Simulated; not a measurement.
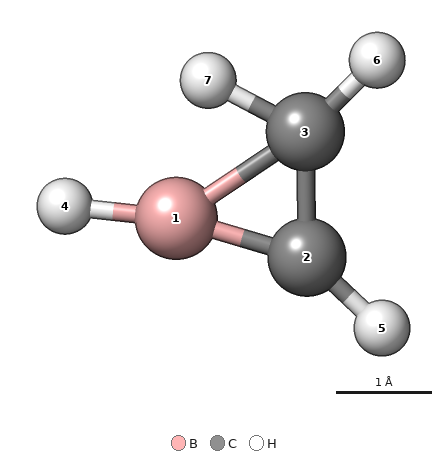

Figure 1. The input geometry (ball-and-stick view, seen at a tilt; atoms are numbered from 1 in the order of the input). Bond lengths as drawn: B–C 1.44 to 1.68 Å, B–H 1.19 Å, C–C 1.35 Å and C–H 1.09 to 1.16 Å.

# Run report: C₂H₄B (charge +1), nudged elastic band

C₂H₄B, charge +1, computed with RKS PBE0-D4/def2-SVPD.

It belongs to a series of runs on one base structure; here: band between the two ends. Figures and captions count atoms from 1; the log counts them from 0 in places.

The program's output:
```
Engine: dft, x86_64-unknown-linux-gnu
Functional definition: PBE0
  parameter a = 0.25
  parameter kappa = 0.804
  parameter beta = 0.06672455060314922
  exchange = (1 - a)*pbe_x(kappa = kappa, mu = beta*pi^2/3) + a*exact_x
  correlation = pbe_c(beta = beta)
753 factors; their error is unknown
mean field evaluation 1: about -2792.7235 eV, gradient 5.2e1 eV
mean field evaluation 2: about -2790.7115 eV, gradient 5.8e1 eV
mean field evaluation 4: about -2799.6453 eV, gradient 2.5e0 eV
mean field evaluation 8: about -2799.6599 eV, gradient 1.1e-2 eV
mean field evaluation 16: about -2799.6475 eV, gradient 3.4e-5 eV
mean field -2799.64745122 eV, -102.8851461632 hartree, gradient 3.4e-5 eV, S^2 0.000000; 0 other end points of the search recorded, 0 dependent functions left out
the calculation of the forces begins
reference -2799.64747541 eV, -102.8851470521 hartree; 10, 10 occupied and 82, 82 virtual orbitals, 753 factors
753 factors; their error is unknown
mean field evaluation 32: about -2796.8014 eV, gradient 8.0e-5 eV
mean field -2796.80141025 eV, -102.7805560867 hartree, gradient 3.3e-5 eV, S^2 0.000000; 0 other end points of the search recorded, 0 dependent functions left out
[... from here on the field's lines of each further geometry are left out, up to the last ...]
NEB iter   1: max|band force component| = 2.391e1 eV/Å  barrier→ = 8.3680 eV  barrier← = 5.5315 eV  Δτ_max = 0.2000 Å  (302 SCF iters)
NEB iter   2: max|band force component| = 6.672e0 eV/Å  barrier→ = 4.8841 eV  barrier← = 2.0476 eV  Δτ_max = 0.2000 Å  (316 SCF iters)
NEB iter   3: max|band force component| = 3.964e0 eV/Å  barrier→ = 4.2702 eV  barrier← = 1.4337 eV  Δτ_max = 0.1975 Å  (317 SCF iters)
NEB iter   4: max|band force component| = 2.690e0 eV/Å  barrier→ = 4.0924 eV  barrier← = 1.2559 eV  Δτ_max = 0.1739 Å  (304 SCF iters)
NEB iter   5: max|band force component| = 1.935e0 eV/Å  barrier→ = 4.3453 eV  barrier← = 1.5089 eV  Δτ_max = 0.1993 Å  (302 SCF iters)
NEB iter   6: max|band force component| = 4.196e0 eV/Å  barrier→ = 4.4738 eV  barrier← = 1.6373 eV  Δτ_max = 0.0975 Å  (323 SCF iters)
NEB iter   7: max|band force component| = 3.218e0 eV/Å  barrier→ = 4.2910 eV  barrier← = 1.4545 eV  Δτ_max = 0.1015 Å  (285 SCF iters)
NEB iter   8: max|band force component| = 1.785e0 eV/Å  barrier→ = 4.2376 eV  barrier← = 1.4011 eV  Δτ_max = 0.0984 Å  (289 SCF iters)
NEB iter   9: max|band force component| = 1.930e0 eV/Å  barrier→ = 4.1646 eV  barrier← = 1.3281 eV  Δτ_max = 0.0497 Å  (286 SCF iters)
NEB iter  10: max|band force component| = 1.130e0 eV/Å  barrier→ = 3.9819 eV  barrier← = 1.1454 eV  Δτ_max = 0.0999 Å  (282 SCF iters)
NEB iter  11: max|band force component| = 1.655e0 eV/Å  barrier→ = 3.9316 eV  barrier← = 1.0951 eV  Δτ_max = 0.0502 Å  (284 SCF iters)
NEB iter  12: max|band force component| = 5.537e-1 eV/Å  barrier→ = 3.9452 eV  barrier← = 1.1087 eV  Δτ_max = 0.1011 Å  (279 SCF iters)
NEB iter  13: max|band force component| = 1.311e0 eV/Å  barrier→ = 3.8854 eV  barrier← = 1.0489 eV  Δτ_max = 0.0508 Å  (291 SCF iters)
NEB iter  14: max|band force component| = 8.599e-1 eV/Å  barrier→ = 3.8190 eV  barrier← = 0.9826 eV  Δτ_max = 0.0511 Å  (269 SCF iters)
NEB iter  15: max|band force component| = 6.217e-1 eV/Å  barrier→ = 3.7544 eV  barrier← = 0.9179 eV  Δτ_max = 0.0511 Å  (271 SCF iters)
NEB iter  16: max|band force component| = 6.043e-1 eV/Å  barrier→ = 3.7075 eV  barrier← = 0.8710 eV  Δτ_max = 0.0509 Å  (272 SCF iters)
NEB iter  17: max|band force component| = 6.137e-1 eV/Å  barrier→ = 3.6812 eV  barrier← = 0.8448 eV  Δτ_max = 0.0500 Å  (266 SCF iters)
NEB iter  18: max|band force component| = 6.556e-1 eV/Å  barrier→ = 3.6767 eV  barrier← = 0.8402 eV  Δτ_max = 0.0501 Å  (269 SCF iters)
NEB iter  19: max|band force component| = 6.256e-1 eV/Å  barrier→ = 3.6635 eV  barrier← = 0.8270 eV  Δτ_max = 0.0501 Å  (272 SCF iters)
NEB iter  20: max|band force component| = 5.035e-1 eV/Å  barrier→ = 3.6490 eV  barrier← = 0.8125 eV  Δτ_max = 0.0501 Å  (272 SCF iters)
NEB iter  21: max|band force component| = 7.101e-1 eV/Å  barrier→ = 3.6470 eV  barrier← = 0.8106 eV  CI = image 5  Δτ_max = 0.0789 Å  (262 SCF iters)
NEB iter  22: max|band force component| = 5.435e-1 eV/Å  barrier→ = 3.7020 eV  barrier← = 0.8655 eV  CI = image 5  Δτ_max = 0.0355 Å  (270 SCF iters)
NEB iter  23: max|band force component| = 2.666e-1 eV/Å  barrier→ = 3.6980 eV  barrier← = 0.8615 eV  CI = image 5  Δτ_max = 0.0197 Å  (277 SCF iters)
NEB iter  24: max|band force component| = 1.244e-1 eV/Å  barrier→ = 3.6968 eV  barrier← = 0.8603 eV  CI = image 5  Δτ_max = 0.0097 Å  (269 SCF iters)
NEB iter  25: max|band force component| = 6.330e-2 eV/Å  barrier→ = 3.6964 eV  barrier← = 0.8599 eV  CI = image 5  Δτ_max = 0.0026 Å  (262 SCF iters)
the calculation of the forces begins
reference -2796.67570541 eV, -102.7759365189 hartree; 10, 10 occupied and 82, 82 virtual orbitals, 753 factors
753 factors; their error is unknown
mean field -2795.95333944 eV, -102.7493900593 hartree, gradient 2.4e-5 eV, S^2 0.000000; 1 other end points of the search recorded, 0 dependent functions left out
the calculation of the forces begins
reference -2795.95336534 eV, -102.7493910111 hartree; 10, 10 occupied and 82, 82 virtual orbitals, 753 factors
NEB iter  26: max|band force component| = 4.706e-2 eV/Å  barrier→ = 3.6963 eV  barrier← = 0.8598 eV  CI = image 5  Δτ_max = 0.0000 Å  (496 SCF iters)
```

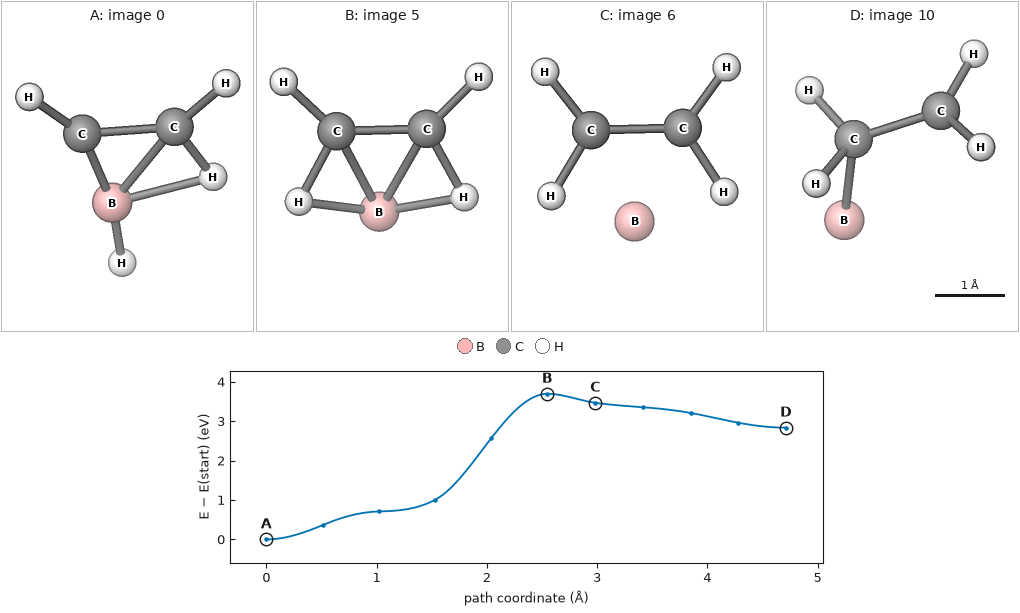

Figure 2. Images of the last band (counted from 0; ball-and-stick, seen at a tilt) above the energy along the path; the line is a cubic interpolation that uses the forces. The highest image is number 5, 3.696 eV above the start and 0.860 eV above the end (the climbing image); the end lies 2.836 eV above the start. The path is 4.71 Å long. The band converged in 26 iterations.

```
Total energy: -2796.00448607 eV, -102.7512696632 hartree
Atom 0 at    -0.910145    -0.931009    -0.136818 Å, force    -0.002631    -0.007356     0.001568 eV/Å
Atom 1 at     0.154327     0.391069    -0.601640 Å, force     0.000625    -0.002740     0.015645 eV/Å
Atom 2 at     0.325070     0.039246     0.656833 Å, force     0.004427     0.007632    -0.014284 eV/Å
Atom 3 at    -0.908566     0.073742    -1.121593 Å, force     0.002075     0.004492    -0.001944 eV/Å
Atom 4 at     0.782007     0.879674    -1.353024 Å, force    -0.001743    -0.000164    -0.004988 eV/Å
Atom 5 at     1.151891     0.118308     1.369209 Å, force    -0.001281    -0.001990     0.004346 eV/Å
Atom 6 at    -0.594584    -0.571039     1.187034 Å, force    -0.001473     0.000126    -0.000343 eV/Å
Dipole moment:     0.334107     0.267597     0.029476 e Å
this run last wrote the band of iteration 26 to [file]
```

The last band as extended XYZ (Å, eV, eV/Å):
```
7
Properties=species:S:1:pos:R:3:forces:R:3 image=0 energy=-2799.70079
B    -0.7808   -0.2258   -0.5456   -0.0036  -0.0016  -0.0015
C     0.4828    0.4575   -0.6449    0.0027   0.0010   0.0029
C     0.4043    0.0067    0.6236   -0.0004  -0.0013  -0.0010
H    -1.8457   -0.7334   -0.6736   -0.0006  -0.0001   0.0001
H     1.2326    1.0217   -1.1949    0.0011   0.0010  -0.0014
H     1.0524    0.0536    1.5101    0.0007   0.0010   0.0003
H    -0.5457   -0.5804    0.9252    0.0001   0.0000   0.0007
7
Properties=species:S:1:pos:R:3:forces:R:3 image=1 energy=-2799.33831
B    -0.7201   -0.2630   -0.3316   -0.0654   0.1264  -0.4755
C     0.5225    0.4638   -0.5993   -0.1104  -0.0546  -0.0395
C     0.5111    0.0504    0.6522   -0.4005  -0.2258   0.0825
H    -1.7164   -0.6029   -0.8577   -0.4313  -0.3109   0.2669
H     1.0183    0.9830   -1.4161    0.3807   0.1060   0.2887
H     1.0195   -0.0030    1.6233   -0.0432  -0.0119  -0.0412
H    -0.6349   -0.6283    0.9291    0.6701   0.3708  -0.0819
7
Properties=species:S:1:pos:R:3:forces:R:3 image=2 energy=-2798.99110
B    -0.6940   -0.3124   -0.1430    0.0133   0.0290  -0.0231
C     0.5664    0.4886   -0.5871    0.0149  -0.0062   0.0111
C     0.6684    0.1368    0.6236    0.0117   0.0124  -0.0010
H    -1.5475   -0.4776   -0.9622   -0.0499  -0.0385   0.0218
H     0.8613    0.9533   -1.5262    0.0145   0.0111  -0.0031
H     1.0413   -0.0068    1.6361   -0.0135  -0.0130   0.0096
H    -0.8958   -0.7819    0.9588    0.0090   0.0053  -0.0154
7
Properties=species:S:1:pos:R:3:forces:R:3 image=3 energy=-2798.69762
B    -0.7127   -0.4527   -0.0347    0.2510   0.7780   0.1847
C     0.4721    0.4637   -0.5856    0.6944   0.2006   0.0126
C     0.6285    0.1270    0.6087    0.6390   0.2333  -0.0631
H    -1.2448   -0.2474   -1.0909   -0.6356  -0.6416   0.1703
H     0.7142    0.9162   -1.5353   -0.1827   0.0757  -0.3723
H     1.1117    0.0459    1.5703   -0.0681  -0.1414   0.3867
H    -0.9690   -0.8527    1.0673   -0.6979  -0.5046  -0.3188
7
Properties=species:S:1:pos:R:3:forces:R:3 image=4 energy=-2797.13303
B    -0.7808   -0.6658   -0.0839    0.9314   1.9141   0.4136
C     0.2978    0.4114   -0.5866    1.0256   0.1468   0.1112
C     0.4569    0.0726    0.6227    0.9743   0.2414  -0.2620
H    -1.0761   -0.0832   -1.1330   -1.2475  -1.1493  -0.0526
H     0.7489    0.9016   -1.4346   -0.2902   0.1502  -0.6265
H     1.1300    0.0873    1.4651   -0.1191  -0.2068   0.6617
H    -0.7768   -0.7239    1.1503   -1.2744  -1.0964  -0.2453
7
Properties=species:S:1:pos:R:3:forces:R:3 image=5 energy=-2796.00446
B    -0.9101   -0.9310   -0.1368   -0.0026  -0.0074   0.0016
C     0.1543    0.3911   -0.6016    0.0006  -0.0027   0.0156
C     0.3251    0.0392    0.6568    0.0044   0.0076  -0.0143
H    -0.9086    0.0737   -1.1216    0.0021   0.0045  -0.0019
H     0.7820    0.8797   -1.3530   -0.0017  -0.0002  -0.0050
H     1.1519    0.1183    1.3692   -0.0013  -0.0020   0.0043
H    -0.5946   -0.5710    1.1870   -0.0015   0.0001  -0.0003
7
Properties=species:S:1:pos:R:3:forces:R:3 image=6 energy=-2796.23208
B    -0.8783   -1.2781   -0.3134   -0.0317  -0.3011  -0.1004
C     0.0738    0.4487   -0.5704   -0.0543   0.0077  -0.0037
C     0.2665    0.0103    0.6792   -0.0549  -0.0036   0.0204
H    -0.8951    0.2604   -1.1226    0.0133   0.1625  -0.0017
H     0.7917    0.9972   -1.1917    0.0635  -0.0291   0.0860
H     1.1732    0.1285    1.2842    0.0350   0.0361  -0.0992
H    -0.5319   -0.5670    1.2347    0.0292   0.1275   0.0985
7
Properties=species:S:1:pos:R:3:forces:R:3 image=7 energy=-2796.34587
B    -0.6277   -1.4802   -0.6144    0.0818  -0.0909  -0.0981
C    -0.0051    0.4986   -0.5108   -0.0246  -0.0074   0.0124
C     0.2310   -0.0106    0.7147   -0.0177   0.0171   0.0186
H    -1.0046    0.4416   -0.9987   -0.0435   0.0767   0.0463
H     0.7451    1.0473   -1.0906    0.0207  -0.0589   0.0034
H     1.2000    0.0757    1.2172    0.0145  -0.0103  -0.0370
H    -0.5387   -0.5725    1.2827   -0.0311   0.0736   0.0544
7
Properties=species:S:1:pos:R:3:forces:R:3 image=8 energy=-2796.49048
B    -0.4148   -1.4089   -1.0028    0.1253   0.0754  -0.3302
C    -0.0608    0.4299   -0.4676   -0.0162  -0.1234   0.0119
C     0.2166   -0.0109    0.7876   -0.0217   0.0437   0.0861
H    -1.1039    0.4707   -0.8531   -0.0766   0.0362   0.1280
H     0.6624    1.0139   -1.0533    0.0002  -0.1879  -0.0498
H     1.2128    0.1012    1.2252    0.0173   0.0338   0.0063
H    -0.5124   -0.5960    1.3641   -0.0283   0.1222   0.1477
7
Properties=species:S:1:pos:R:3:forces:R:3 image=9 energy=-2796.73931
B    -0.1923   -1.2303   -1.3271    0.1348   0.1847  -0.3041
C    -0.1094    0.3228   -0.4490   -0.0211  -0.1559  -0.0063
C     0.2024   -0.0249    0.8426   -0.0139   0.0147   0.0680
H    -1.1793    0.4226   -0.7385   -0.0575  -0.0109   0.1205
H     0.5786    0.9601   -1.0328   -0.0118  -0.1929  -0.0510
H     1.2075    0.1329    1.2447    0.0138   0.0089   0.0072
H    -0.5076   -0.5833    1.4602   -0.0443   0.1513   0.1657
7
Properties=species:S:1:pos:R:3:forces:R:3 image=10 energy=-2796.86431
B     0.0158   -1.0354   -1.5800   -0.0008  -0.0020  -0.0016
C    -0.1603    0.2329   -0.4283    0.0005  -0.0009  -0.0101
C     0.1912   -0.0511    0.8756    0.0027  -0.0074   0.0015
H    -1.2405    0.3416   -0.6622    0.0012   0.0011   0.0016
H     0.5089    0.9001   -1.0116   -0.0020   0.0038   0.0022
H     1.2180    0.0863    1.2283    0.0013   0.0025   0.0023
H    -0.5331   -0.4744    1.5782   -0.0029   0.0028   0.0041
```

The run was set up as follows.

Input file:
```yaml
crystal:
  periodic: [false, false, false]
  atoms:
    - { symbol: B, position_ang: [-0.780762, -0.225807, -0.545644] }
    - { symbol: C, position_ang: [0.482821, 0.457527, -0.644919] }
    - { symbol: C, position_ang: [0.404308, 0.006743, 0.62364] }
    - { symbol: H, position_ang: [-1.845686, -0.733423, -0.67357] }
    - { symbol: H, position_ang: [1.232584, 1.021719, -1.194855] }
    - { symbol: H, position_ang: [1.052397, 0.053612, 1.510112] }
    - { symbol: H, position_ang: [-0.545663, -0.580381, 0.925236] }
total_charge: 1
basis:
  gaussian: { orbitals: def2-SVPD }
hamiltonian:
  xc: pbe0
  dispersion: d4
neb:
  order_check: false
  images: 9
  f_tol: 0.05
  max_iterations: 60
  final_atoms:
    - { symbol: B, position_ang: [0.01583609, -1.03542643, -1.5800067] }
    - { symbol: C, position_ang: [-0.16032106, 0.23293145, -0.42829335] }
    - { symbol: C, position_ang: [0.19119972, -0.05113769, 0.87556814] }
    - { symbol: H, position_ang: [-1.24046108, 0.34161099, -0.66215023] }
    - { symbol: H, position_ang: [0.50889077, 0.9001006, -1.01160795] }
    - { symbol: H, position_ang: [1.21798288, 0.0862828, 1.22827023] }
    - { symbol: H, position_ang: [-0.53312834, -0.4743717, 1.57821986] }
  initial_path:
    images:
      - { positions_ang: [[-0.780762, -0.225807, -0.545644], [0.482821, 0.457527, -0.644919], [0.404308, 0.006743, 0.62364], [-1.845686, -0.733423, -0.67357], [1.232584, 1.021719, -1.194855], [1.052397, 0.053612, 1.510112], [-0.545663, -0.580381, 0.925236]] }
      - { positions_ang: [[-0.82938424, -0.27969686, -0.45904898], [0.41475055, 0.41779163, -0.6302084], [0.39592237, -0.00392117, 0.64412433], [-1.66015242, -0.5905751, -0.81744169], [1.12741478, 0.97506276, -1.21826592], [1.0791824, 0.07506397, 1.48714235], [-0.52773444, -0.59373524, 0.99369831]] }
      - { positions_ang: [[-0.87800648, -0.33358671, -0.37245397], [0.3466801, 0.37805626, -0.6154978], [0.38753673, -0.01458534, 0.66460866], [-1.47461884, -0.44772719, -0.96131338], [1.02224556, 0.92840651, -1.24167684], [1.1059678, 0.09651594, 1.4641727], [-0.50980587, -0.60708947, 1.06216062]] }
      - { positions_ang: [[-0.92662872, -0.38747657, -0.28585895], [0.27860965, 0.33832089, -0.6007872], [0.3791511, -0.02524951, 0.68509299], [-1.28908526, -0.30487929, -1.10518507], [0.91707634, 0.88175027, -1.26508776], [1.1327532, 0.11796792, 1.44120305], [-0.49187731, -0.62044371, 1.13062292]] }
      - { positions_ang: [[-0.97525096, -0.44136643, -0.19926393], [0.2105392, 0.29858552, -0.58607659], [0.37076546, -0.03591367, 0.70557732], [-1.10355168, -0.16203139, -1.24905676], [0.81190711, 0.83509402, -1.28849868], [1.1595386, 0.13941989, 1.4182334], [-0.47394874, -0.63379794, 1.19908523]] }
      - { positions_ang: [[-1.0238732, -0.49525629, -0.11266892], [0.14246875, 0.25885015, -0.57136599], [0.36237983, -0.04657784, 0.72606166], [-0.9180181, -0.01918349, -1.39292845], [0.70673789, 0.78843778, -1.3119096], [1.18632401, 0.16087186, 1.39526375], [-0.45602018, -0.64715218, 1.26754754]] }
      - { positions_ang: [[-0.81593134, -0.60329032, -0.40613647], [0.08191079, 0.25366641, -0.54275146], [0.32814381, -0.04748981, 0.75596295], [-0.98250669, 0.05297541, -1.2467728], [0.66716847, 0.81077034, -1.25184927], [1.19265578, 0.14595405, 1.36186505], [-0.47144181, -0.61259608, 1.32968201]] }
      - { positions_ang: [[-0.60798948, -0.71132435, -0.69960403], [0.02135283, 0.24848267, -0.51413693], [0.29390779, -0.04840178, 0.78586425], [-1.04699529, 0.1251343, -1.10061716], [0.62759904, 0.83310291, -1.19178894], [1.19898755, 0.13103624, 1.32846635], [-0.48686344, -0.57803999, 1.39181647]] }
      - { positions_ang: [[-0.40004762, -0.81935838, -0.99307159], [-0.03920513, 0.24329893, -0.48552241], [0.25967177, -0.04931375, 0.81576555], [-1.11148388, 0.1972932, -0.95446152], [0.58802962, 0.85543547, -1.13172861], [1.20531933, 0.11611843, 1.29506764], [-0.50228507, -0.54348389, 1.45395093]] }
      - { positions_ang: [[-0.19210577, -0.92739241, -1.28653914], [-0.09976309, 0.23811519, -0.45690788], [0.22543575, -0.05022572, 0.84566684], [-1.17597248, 0.26945209, -0.80830588], [0.5484602, 0.87776803, -1.07166828], [1.2116511, 0.10120061, 1.26166894], [-0.5177067, -0.5089278, 1.5160854]] }
      - { positions_ang: [[0.01583609, -1.03542643, -1.5800067], [-0.16032106, 0.23293145, -0.42829335], [0.19119972, -0.05113769, 0.87556814], [-1.24046108, 0.34161099, -0.66215023], [0.50889077, 0.9001006, -1.01160795], [1.21798288, 0.0862828, 1.22827023], [-0.53312834, -0.4743717, 1.57821986]] }
```

Command:
```bash
dft run input.yaml --threads 2 --pin off --max-ram 3072MiB --backend cpu --events-out ev --progress --plain --runs-dir out
```

Results in brief:

```csv
quantity,value
outcome,converged
"highest image above the start",3.696 eV
"highest image above the end",0.860 eV
hardware,"2 threads of Intel Xeon (Sapphire Rapids), 16 GiB of memory available, shared host"
wall time,2.8 min (CPU time 5.3 min)
peak memory,0.17 GiB
```

Remarks:

Whether the highest image is a saddle point, and of what order, was not checked.
